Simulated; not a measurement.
# C₂H₂F₃N: geometry optimisation

The task: find the minimum of C₂H₂F₃N nearest to the start.

Method: RKS PBE0-D4/def2-SVPD; program: unnamed code.

### Step 1. The system as given

8 atoms, charge 0, spin multiplicity 1.

Atoms are counted from 1 here; the program's logs count them from 0.

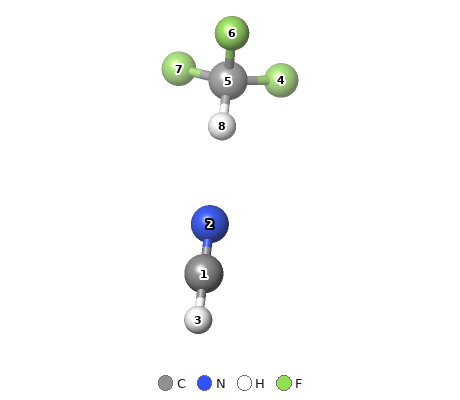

The starting geometry (carbon grey, nitrogen blue, hydrogen white, fluorine green); atoms are numbered from 1 in the order of the file.

Coordinates:

```xyz
8
charge 0, multiplicity 1
C    -0.0103    0.3905   -2.8872
N    -0.0227    0.2166   -1.7365
H     0.0008    0.5530   -3.9603
F     1.2812   -0.3684    2.0798
C     0.0043   -0.2253    1.6503
F    -0.6977   -1.3158    2.0426
F    -0.5269    0.8608    2.2616
H    -0.0286   -0.1113    0.5497
```

### Step 2. Relaxation

Contents of input.yaml:

```yaml
crystal:
  periodic: [false, false, false]
  atoms:
    - { symbol: C, position_ang: [-0.010282, 0.390516, -2.887207] }
    - { symbol: "N", position_ang: [-0.022668, 0.216624, -1.736467] }
    - { symbol: H, position_ang: [0.000764, 0.552958, -3.960271] }
    - { symbol: F, position_ang: [1.281231, -0.368405, 2.079794] }
    - { symbol: C, position_ang: [0.004287, -0.225288, 1.650266] }
    - { symbol: F, position_ang: [-0.697666, -1.31584, 2.042572] }
    - { symbol: F, position_ang: [-0.526932, 0.860776, 2.261594] }
    - { symbol: H, position_ang: [-0.028634, -0.11134, 0.549719] }
basis:
  gaussian: { orbitals: def2-SVPD }
hamiltonian:
  xc: pbe0
  dispersion: d4
output:
  forces: true
relax:
  f_tol: 0.003
  max_steps: 120
```

Launch:

```
$ dft run input.yaml --threads 1 --pin off --max-ram 2560MiB --backend cpu --events-out ev --progress --plain --runs-dir out
```

Standard output:

```text
Warning: RAYON_NUM_THREADS=1 ignored (pool sized by the plan → 1); use --threads N
The last accepted step is kept in <dir> (removed where the run ends without a failure and the disk answers)
Engine: dft, aarch64-unknown-linux-gnu
Functional definition: PBE0
  parameter a = 0.25
  parameter kappa = 0.804
  parameter beta = 0.06672455060314922
  exchange = (1 - a)*pbe_x(kappa = kappa, mu = beta*pi^2/3) + a*exact_x
  correlation = pbe_c(beta = beta)
1196 factors; their error is unknown
mean field evaluation 1: about -11722.0146 eV, gradient 4.8e1 eV
mean field evaluation 2: about -11715.5496 eV, gradient 7.4e1 eV
mean field evaluation 4: about -11726.0116 eV, gradient 4.1e0 eV
mean field evaluation 8: about -11726.0370 eV, gradient 3.0e-2 eV
mean field evaluation 16: about -11726.0810 eV, gradient 1.2e-5 eV
mean field -11726.08095645 eV, -430.9255269265 hartree, gradient 1.2e-5 eV, S^2 0.000000; 0 other end points of the search recorded, 0 dependent functions left out
the calculation of the forces begins
reference -11726.08099241 eV, -430.9255282477 hartree; 24, 24 occupied and 121, 121 virtual orbitals, 1196 factors
relax step   1: F+E_penalty+E_count = -11726.15365533 eV  Δ(F+E_penalty+E_count) = +0.000e0 eV  max|allowed force component| = 1.584e0 eV/Å  Δτ_max = 0.0000 Å  (27 SCF iters, accepted)
these checks for a lower state are left out or cut short: starts, cluster_reference, orbital_swaps, neighbouring_geometries, increment
1196 factors; their error is unknown
mean field -11726.11626954 eV, -430.9268246584 hartree, gradient 7.9e-6 eV, S^2 0.000000; 0 other end points of the search recorded, 0 dependent functions left out
the calculation of the forces begins
reference -11726.11630538 eV, -430.9268259757 hartree; 24, 24 occupied and 121, 121 virtual orbitals, 1196 factors
relax step   2: F+E_penalty+E_count = -11726.18965998 eV  Δ(F+E_penalty+E_count) = -3.600e-2 eV  max|allowed force component| = 3.530e-1 eV/Å  Δτ_max = 0.0351 Å  (31 SCF iters, accepted)
these checks for a lower state are left out or cut short: starts, cluster_reference, orbital_swaps, neighbouring_geometries, increment
1196 factors; their error is unknown
mean field -11726.12155397 eV, -430.9270188578 hartree, gradient 7.9e-6 eV, S^2 0.000000; 0 other end points of the search recorded, 0 dependent functions left out
the calculation of the forces begins
reference -11726.12158988 eV, -430.9270201774 hartree; 24, 24 occupied and 121, 121 virtual orbitals, 1196 factors
relax step   3: F+E_penalty+E_count = -11726.19434696 eV  Δ(F+E_penalty+E_count) = -4.687e-3 eV  max|allowed force component| = 3.441e-2 eV/Å  Δτ_max = 0.0245 Å  (31 SCF iters, accepted)
these checks for a lower state are left out or cut short: starts, cluster_reference, orbital_swaps, neighbouring_geometries, increment
1196 factors; their error is unknown
mean field evaluation 32: about -11726.0804 eV, gradient 7.4e-1 eV
mean field -11726.12128192 eV, -430.9270088599 hartree, gradient 7.9e-6 eV, S^2 0.000000; 0 other end points of the search recorded, 0 dependent functions left out
the calculation of the forces begins
reference -11726.12131777 eV, -430.9270101774 hartree; 24, 24 occupied and 121, 121 virtual orbitals, 1196 factors
relax step   4: F+E_penalty+E_count = -11726.19438015 eV  Δ(F+E_penalty+E_count) = -3.319e-5 eV  max|allowed force component| = 1.731e-2 eV/Å  Δτ_max = 0.0119 Å  (32 SCF iters, accepted)
these checks for a lower state are left out or cut short: starts, cluster_reference, orbital_swaps, neighbouring_geometries, increment
1196 factors; their error is unknown
mean field -11726.12141717 eV, -430.9270138303 hartree, gradient 7.9e-6 eV, S^2 0.000000; 0 other end points of the search recorded, 0 dependent functions left out
the calculation of the forces begins
reference -11726.12145304 eV, -430.9270151486 hartree; 24, 24 occupied and 121, 121 virtual orbitals, 1196 factors
relax step   5: F+E_penalty+E_count = -11726.19439952 eV  Δ(F+E_penalty+E_count) = -1.937e-5 eV  max|allowed force component| = 1.498e-3 eV/Å  Δτ_max = 0.0044 Å  (33 SCF iters, accepted)
these checks for a lower state are left out or cut short: starts, cluster_reference, orbital_swaps, neighbouring_geometries, increment
1196 factors; their error is unknown
mean field -11726.12144481 eV, -430.9270148462 hartree, gradient 7.9e-6 eV, S^2 0.000000; 0 other end points of the search recorded, 0 dependent functions left out
the calculation of the forces begins
reference -11726.12148069 eV, -430.9270161647 hartree; 24, 24 occupied and 121, 121 virtual orbitals, 1196 factors
relax step   6: F+E_penalty+E_count = -11726.19440848 eV  Δ(F+E_penalty+E_count) = -8.966e-6 eV  max|allowed force component| = 1.489e-3 eV/Å  Δτ_max = 0.0035 Å  (33 SCF iters, accepted)
these checks for a lower state are left out or cut short: starts, cluster_reference, orbital_swaps, neighbouring_geometries, increment
1196 factors; their error is unknown
mean field -11726.12153236 eV, -430.9270180634 hartree, gradient 8.1e-6 eV, S^2 0.000000; 0 other end points of the search recorded, 0 dependent functions left out
the calculation of the forces begins
reference -11726.12156825 eV, -430.9270193826 hartree; 24, 24 occupied and 121, 121 virtual orbitals, 1196 factors
relax step   7: F+E_penalty+E_count = -11726.19444291 eV  Δ(F+E_penalty+E_count) = -3.443e-5 eV  max|allowed force component| = 1.574e-2 eV/Å  Δτ_max = 0.0296 Å  (31 SCF iters, accepted)
these checks for a lower state are left out or cut short: starts, cluster_reference, orbital_swaps, neighbouring_geometries, increment
1196 factors; their error is unknown
mean field evaluation 64: about -11726.1215 eV, gradient 4.1e-4 eV
mean field -11726.12151688 eV, -430.9270174948 hartree, gradient 8.0e-6 eV, S^2 0.000000; 0 other end points of the search recorded, 0 dependent functions left out
the calculation of the forces begins
reference -11726.12155277 eV, -430.9270188138 hartree; 24, 24 occupied and 121, 121 virtual orbitals, 1196 factors
relax step   8: F+E_penalty+E_count = -11726.19445306 eV  Δ(F+E_penalty+E_count) = -1.015e-5 eV  max|allowed force component| = 7.268e-3 eV/Å  Δτ_max = 0.0020 Å  (33 SCF iters, accepted)
these checks for a lower state are left out or cut short: starts, cluster_reference, orbital_swaps, neighbouring_geometries, increment
1196 factors; their error is unknown
mean field -11726.12149558 eV, -430.9270167120 hartree, gradient 7.9e-6 eV, S^2 0.000000; 0 other end points of the search recorded, 0 dependent functions left out
the calculation of the forces begins
reference -11726.12153147 eV, -430.9270180307 hartree; 24, 24 occupied and 121, 121 virtual orbitals, 1196 factors
relax step   9: F+E_penalty+E_count = -11726.19445832 eV  Δ(F+E_penalty+E_count) = -5.267e-6 eV  max|allowed force component| = 1.011e-3 eV/Å  Δτ_max = 0.0068 Å  (32 SCF iters, accepted)
1196 factors; their error is unknown
mean field -11726.12149558 eV, -430.9270167120 hartree, gradient 8.7e-6 eV, S^2 0.000000; 1 other end points of the search recorded, 0 dependent functions left out
the calculation of the forces begins
reference -11726.12153147 eV, -430.9270180307 hartree; 24, 24 occupied and 121, 121 virtual orbitals, 1196 factors
Total energy: -11726.19449421 eV, -430.9296993621 hartree
Atom 0 at    -0.015315     0.383229    -2.876301 Å, force     0.000986     0.000423     0.000304 eV/Å
Atom 1 at    -0.010325     0.229736    -1.735484 Å, force    -0.000468    -0.000171    -0.000295 eV/Å
Atom 2 at    -0.019638     0.527174    -3.944787 Å, force    -0.000535    -0.000285     0.000059 eV/Å
Atom 3 at     1.257021    -0.376786     2.095245 Å, force     0.000106    -0.000340    -0.000125 eV/Å
Atom 4 at     0.008612    -0.219662     1.647377 Å, force    -0.000348    -0.001011     0.000013 eV/Å
Atom 5 at    -0.695200    -1.302412     1.988271 Å, force     0.000549     0.000694    -0.000039 eV/Å
Atom 6 at    -0.525854     0.836076     2.266678 Å, force    -0.000446     0.000300    -0.000072 eV/Å
Atom 7 at     0.000799    -0.077354     0.559002 Å, force     0.000156     0.000390     0.000156 eV/Å
Dipole moment:    -0.005851     0.147814    -1.109042 e Å
```

Run time: 60 s. Hardware: 1 thread of Arm Neoverse V2, shared host; peak memory 0.29 GiB.

Energy and force along the way:

| step | energy from step 1 (eV) | largest force component (eV/Å) |
| --- | --- | --- |
| 1 | 0.0000 | 1.5842 |
| 2 | -0.0360 | 0.3530 |
| 3 | -0.0407 | 0.0344 |
| 4 | -0.0407 | 0.0173 |
| 5 | -0.0407 | 0.0015 |
| 6 | -0.0408 | 0.0015 |
| 7 | -0.0408 | 0.0157 |
| 8 | -0.0408 | 0.0073 |
| 9 | -0.0408 | 0.0010 |

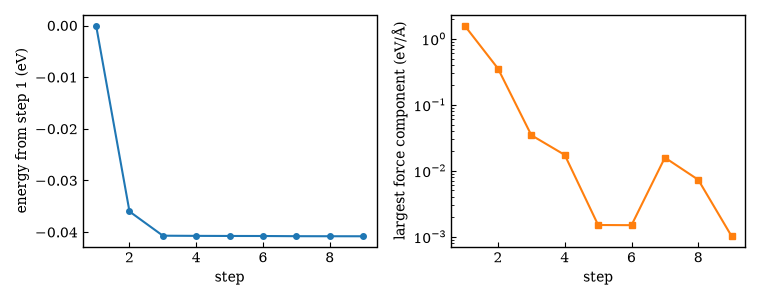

Energy and force, step by step.

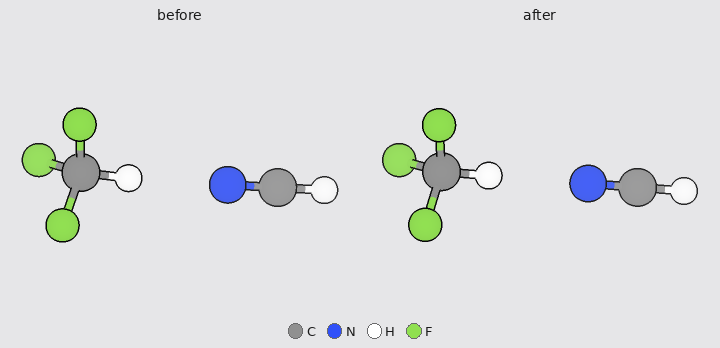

The geometry before (left) and after (right).

Bond lengths before and after, largest changes first:

| bond | before (Å) | after (Å) | change (Å) |
| --- | --- | --- | --- |
| C5–F6 | 1.355 | 1.336 | -0.019 |
| F4–C5 | 1.355 | 1.336 | -0.019 |
| C5–F7 | 1.355 | 1.336 | -0.019 |
| C1–N2 | 1.164 | 1.151 | -0.013 |
| C5–H8 | 1.107 | 1.098 | -0.009 |
| C1–H3 | 1.085 | 1.078 | -0.007 |

### Step 3. Results

| quantity | value |
| --- | --- |
| energy gained | 0.0408 eV |
| root mean square move | 0.033 Å |
| dipole moment | 5.37 D |

Bond lengths: C1–N2 1.151 Å, C1–H3 1.078 Å, F4–C5 1.336 Å, C5–F6 1.336 Å, C5–F7 1.336 Å, C5–H8 1.098 Å. Angles: N2–C1–H3 180.0°, F4–C5–F6 108.2°, F4–C5–F7 108.2°, F4–C5–H8 110.8°, F6–C5–F7 108.2°, F6–C5–H8 110.8°, F7–C5–H8 110.8°. No frequencies were computed here.
